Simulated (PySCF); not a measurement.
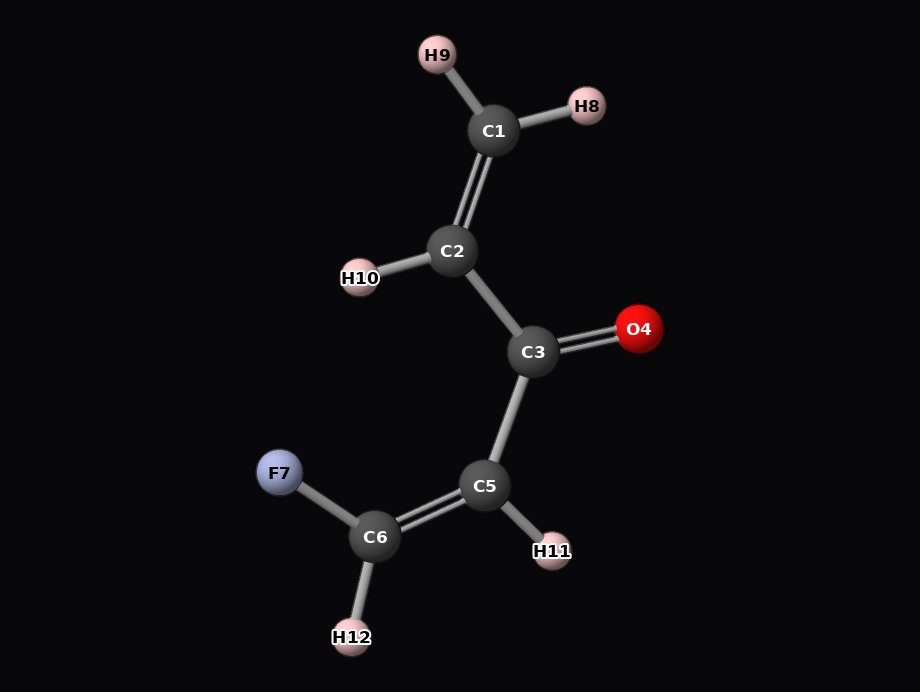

The questions are on isotropic NMR shieldings of the C atoms. Computed geometry: GFN2-xTB optimisation. No frequency run is at hand to confirm it as a minimum. Level of theory: GIAO PBE0/pcSseg-1 NMR shielding, non-relativistic, gas phase (PySCF 2.14.0).

List the isotropic NMR shieldings of the C atoms.

| atom | σ (ppm) |
| --- | --- |
| C1 | 45.8 |
| C2 | 46.4 |
| C3 | −1.5 |
| C5 | 65.6 |
| C6 | 21.2 |

Cost: the PBE0/pcSseg-1 NMR shielding run behind this (12 atoms in its input) needed 13 s of wall time on one thread of Arm Neoverse V2, with a peak memory of 0.69 GiB. The host was shared, so the time is rough.
